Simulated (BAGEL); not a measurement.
# CASPT2(5,5)/6-31G(d) (density fitting with cc-pvqz-jkfit, spherical functions) run of SiH (SMILES [SiH])

What is the vertical doublet–quartet gap of SiH at CASPT2(5,5)/6-31G* (density fitting with cc-pvqz-jkfit, spherical functions)? 

Program for the calculation: BAGEL 1.2.2.

9 further runs of the same task are left out: 2 that didn't finish, 7 set aside as unsound or not needed.

### Step 1. Starting point

The species is SiH (2 atoms), meant as a doublet with charge 0. SMILES: `[SiH]`. Geometry: relaxed at PBE0-D4/def2-TZVP.

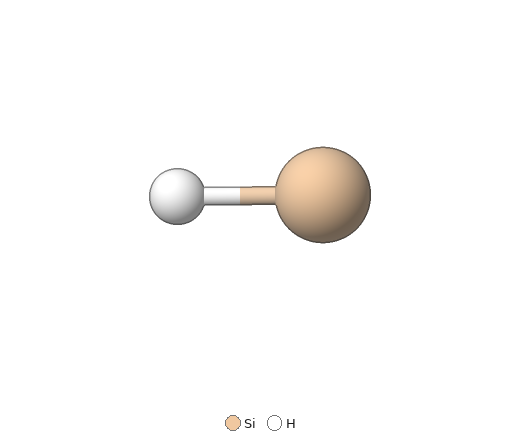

The structure, seen from a chosen angle (silicon light orange, hydrogen white).

### Step 2. The energy at CASPT2(5,5)/6-31G(d) (density fitting with cc-pvqz-jkfit, spherical functions)

Contents of job.json:

```json
{ "bagel": [

{
  "title": "molecule",
  "basis": "6-31gs.json",
  "df_basis": "cc-pvqz-jkfit",
  "angstrom": true,
  "geometry": [
    { "atom": "Si", "xyz": [    0.000000,    0.000000,   -0.007580 ] },
    { "atom": "H", "xyz": [    0.000000,    0.000000,    1.524140 ] }
  ]
},
{
  "title": "hf",
  "charge": 1
},
{
  "title": "casscf",
  "nstate": 1,
  "nact": 5,
  "nclosed": 5,
  "nspin": 1,
  "maxiter": 200,
  "natocc": true
},
{
  "title": "print",
  "file": "orbitals.molden",
  "orbitals": true
},
{
  "title": "smith",
  "method": "caspt2",
  "ms": true,
  "xms": true,
  "sssr": true,
  "shift": 0.0,
  "ncore": 5
}

]}
```

The basis set 6-31G* is read from a file made from the Basis Set Exchange's data (not shown).

Run with:

```bash
BAGEL_NUM_THREADS=1 BAGEL job.json > job.out
```

The log of the run:

```text
* using 1 threads per process

  ===============================================================
  ===============================================================

  *** Geometry ***

  { "atom" : "Si", "xyz" : [      0.000000,      0.000000,     -0.014324 ] },
  { "atom" : "H", "xyz" : [      0.000000,      0.000000,      2.880207 ] },

  Number of auxiliary basis functions:      199

  Since a DF basis is specified, we compute 2- and 3-index integrals:
    o Being stored without compression. Storage requirement is 0.001 GB

  Number of basis functions:       20
  Number of electrons      :       15

    * METHOD: MOLECULE                             0.02

  *** RHF ***

  === Nuclear Repulsion ===
     4.8367070675

      * DIIS with orbital gradients will be used.

  === RHF iteration (6-31gs.json) ===
      0       -289.10229139          0.01454489           0.00
      1       -289.13384474          0.00341131           0.00
      2       -289.13504344          0.00054853           0.00
      3       -289.13508378          0.00007479           0.00
      4       -289.13508498          0.00000601           0.00
      5       -289.13508500          0.00000113           0.00
      6       -289.13508500          0.00000008           0.00
      7       -289.13508500          0.00000001           0.00
      8       -289.13508500          0.00000000           0.00
    * SCF iteration converged.

    * Permanent dipole moment:
           (    0.000000,     0.000000,    -0.135248) a.u.

    * METHOD: HF                                   0.03

  ---------------------------
      CASSCF calculation
  ---------------------------

    * nstate   :      1
    * nclosed  :      5
    * nact     :      5
    * nvirt    :     10
  === CASSCF iteration (6-31gs.json) ===

    * Using the second-order algorithm

      0  0      -289.40857594     2.61e-02      0.00

      1  0      -289.43572032     2.73e-03      0.01

      2  0      -289.43802391     7.23e-04      0.01

      3  0      -289.43846061     3.92e-04      0.01

      4  0      -289.43859363     2.25e-04      0.01

      5  0      -289.43862662     1.26e-04      0.01

      6  0      -289.43863413     6.65e-05      0.01

      7  0      -289.43863578     3.32e-05      0.01

      8  0      -289.43863614     1.61e-05      0.01

      9  0      -289.43863622     7.62e-06      0.01

     10  0      -289.43863623     3.57e-06      0.01

     11  0      -289.43863624     1.66e-06      0.01

     12  0      -289.43863624     7.73e-07      0.01

     13  0      -289.43863624     3.58e-07      0.01

     14  0      -289.43863624     1.66e-07      0.01

     15  0      -289.43863624     7.67e-08      0.01

     16  0      -289.43863624     3.55e-08      0.01

     17  0      -289.43863624     1.64e-08      0.01

     18  0      -289.43863624     7.74e-09      0.01

    * Second-order optimization converged. *

     guess   0:   closed 11...                open ..1..

  === FCI iteration ===

      0  0      -289.40510441     1.74e-02      0.00
      1  0      -289.43709105     4.40e-03      0.00
      2  0      -289.43860668     5.51e-04      0.00
      3  0      -289.43863519     1.01e-04      0.00
      4  0      -289.43863621     1.72e-05      0.00
      5  0      -289.43863624     3.86e-06      0.00
      6  0      -289.43863624     6.49e-07      0.00
      7  0      -289.43863624     6.18e-08      0.00
      8  0      -289.43863624     7.89e-09      0.00
      9  0      -289.43863624     1.28e-09      0.00
     10  0      -289.43863624     2.50e-10      0.00
     11  0 *    -289.43863624     2.59e-11      0.00

     * ci vector, state   0, <S^2> = 0.7500
       22a..    -0.9782328840
       2.a2.    -0.1654494823
       .2a.2    -0.0842649464

    * METHOD: CASSCF                               0.16

    * METHOD: PRINT                                0.00

  === SMITH program ===

    * freezing 5 orbitals

    * Approximate memory requirement for SMITH calulation per MPI process:
      o Storage requirement for T-amplitude, lambda, and residual is 0.00 GB
      o Storage requirement for MO integrals is 0.00 GB
    * Calculating and saving rdm4f

    * Zeroth order energy : state  0       -2.0151719172

    * CASPT2 iteration is performed using redundant basis

      ---- iteration ----

        0    -0.03584942     0.00836619      0.00
        1    -0.03630818     0.00107265      0.00
        2    -0.03632128     0.00014270      0.00
        3    -0.03632145     0.00001935      0.00
        4    -0.03632146     0.00000354      0.00
        5    -0.03632146     0.00000046      0.00

      -------------------

    * CASPT2 energy : state  0     -289.4749576983
        reference weight              0.9789295426

    * METHOD: SMITH                                0.04

  ===============================================================
```

Run time: 0.4 s. Hardware: 1 thread of Arm Neoverse V2, shared host.

### Step 3. The quartet, same level

Contents of job.json:

```json
{ "bagel" : [

{
  "title" : "molecule",
  "basis" : "6-31gs.json",
  "df_basis" : "cc-pvqz-jkfit",
  "angstrom" : "true",
  "geometry" : [
    { "atom" : "Si", "xyz" : [    0.000000,    0.000000,   -0.007580 ] },
    { "atom" : "H", "xyz" : [    0.000000,    0.000000,    1.524140 ] }
  ]
},
{
  "title" : "hf",
  "charge" : 1
},
{
  "title" : "casscf",
  "nstate" : 1,
  "nact" : 5,
  "nclosed" : 5,
  "nspin" : 3,
  "maxiter" : 200,
  "natocc" : "true"
},
{
  "title" : "print",
  "file" : "orbitals.molden",
  "orbitals" : "true"
},
{
  "title" : "smith",
  "method" : "caspt2",
  "ms" : "true",
  "xms" : "true",
  "sssr" : "true",
  "shift" : 0.0,
  "ncore" : 5
}

]}
```

The basis set 6-31G* is read from a file made from the Basis Set Exchange's data (not shown).

Run with:

```bash
BAGEL_NUM_THREADS=1 BAGEL job.json > job.out
```

The log of the run:

```text
* using 1 threads per process

  ===============================================================
  ===============================================================

  *** Geometry ***

  { "atom" : "Si", "xyz" : [      0.000000,      0.000000,     -0.014324 ] },
  { "atom" : "H", "xyz" : [      0.000000,      0.000000,      2.880207 ] },

  Number of auxiliary basis functions:      199

  Since a DF basis is specified, we compute 2- and 3-index integrals:
    o Being stored without compression. Storage requirement is 0.001 GB

  Number of basis functions:       20
  Number of electrons      :       15

    * METHOD: MOLECULE                             0.02

  *** RHF ***

  === Nuclear Repulsion ===
     4.8367070675

      * DIIS with orbital gradients will be used.

  === RHF iteration (6-31gs.json) ===
      0       -289.10229139          0.01454489           0.00
      1       -289.13384474          0.00341131           0.00
      2       -289.13504344          0.00054853           0.00
      3       -289.13508378          0.00007479           0.00
      4       -289.13508498          0.00000601           0.00
      5       -289.13508500          0.00000113           0.00
      6       -289.13508500          0.00000008           0.00
      7       -289.13508500          0.00000001           0.00
      8       -289.13508500          0.00000000           0.00
    * SCF iteration converged.

    * Permanent dipole moment:
           (    0.000000,     0.000000,    -0.135248) a.u.

    * METHOD: HF                                   0.03

  ---------------------------
      CASSCF calculation
  ---------------------------

    * nstate   :      1
    * nclosed  :      5
    * nact     :      5
    * nvirt    :     10
  === CASSCF iteration (6-31gs.json) ===

    * Using the second-order algorithm

      0  0      -289.36812326     2.28e-02      0.00

      1  0      -289.38958891     1.63e-03      0.01

      2  0      -289.39127082     9.11e-04      0.01

      3  0      -289.39136136     3.57e-04      0.01

      4  0      -289.39137142     1.32e-04      0.01

      5  0      -289.39137266     4.80e-05      0.01

      6  0      -289.39137281     1.72e-05      0.01

      7  0      -289.39137283     6.11e-06      0.01

      8  0      -289.39137283     2.17e-06      0.01

      9  0      -289.39137283     7.70e-07      0.01

     10  0      -289.39137283     2.73e-07      0.01

     11  0      -289.39137283     9.66e-08      0.01

     12  0      -289.39137283     3.42e-08      0.01

     13  0      -289.39137283     1.22e-08      0.01

     14  0      -289.39137283     4.32e-09      0.01

    * Second-order optimization converged. *

     guess   0:   closed 1....                open .111.

  === FCI iteration ===

      0  0      -289.37245726     2.78e-02      0.00
      1  0      -289.39077360     4.64e-03      0.00
      2  0      -289.39136066     5.61e-04      0.00
      3  0      -289.39137155     1.56e-04      0.00
      4  0      -289.39137279     4.21e-05      0.00
      5  0      -289.39137283     4.99e-06      0.00
      6  0      -289.39137283     8.79e-07      0.00
      7  0      -289.39137283     1.87e-08      0.00
      8  0 *    -289.39137283     7.73e-16      0.00

     * ci vector, state   0, <S^2> = 3.7500
       2aaa.     0.9901715282
       .aaa2     0.0785533836
       abaaa     0.0783366398
       .2aaa    -0.0569201104

    * METHOD: CASSCF                               0.12

    * METHOD: PRINT                                0.00

  === SMITH program ===

    * freezing 5 orbitals

    * Approximate memory requirement for SMITH calulation per MPI process:
      o Storage requirement for T-amplitude, lambda, and residual is 0.00 GB
      o Storage requirement for MO integrals is 0.00 GB
    * Calculating and saving rdm4f

    * Zeroth order energy : state  0       -1.6365834740

    * CASPT2 iteration is performed using redundant basis

      ---- iteration ----

        0    -0.03241448     0.00571994      0.00
        1    -0.03272468     0.00081754      0.00
        2    -0.03273532     0.00011178      0.00
        3    -0.03273546     0.00001490      0.00
        4    -0.03273546     0.00000329      0.00
        5    -0.03273546     0.00000046      0.00

      -------------------

    * CASPT2 energy : state  0     -289.4241082934
        reference weight              0.9794491207

    * METHOD: SMITH                                0.04

  ===============================================================
```

It took 0.36 s on 1 thread of Arm Neoverse V2, shared host.

### Step 4. Outcome

Level: CASPT2(5,5)/6-31G* (density fitting with cc-pvqz-jkfit, spherical functions), 5 core orbitals frozen.

| quantity | value |
| --- | --- |
| doublet: total energy | -289.47496 Eh |
| quartet: total energy | -289.42411 Eh |
| vertical energy of the quartet above the doublet | 1.384 eV |

In words: At this shape the quartet lies 1.38 eV (134 kJ/mol) above the doublet.
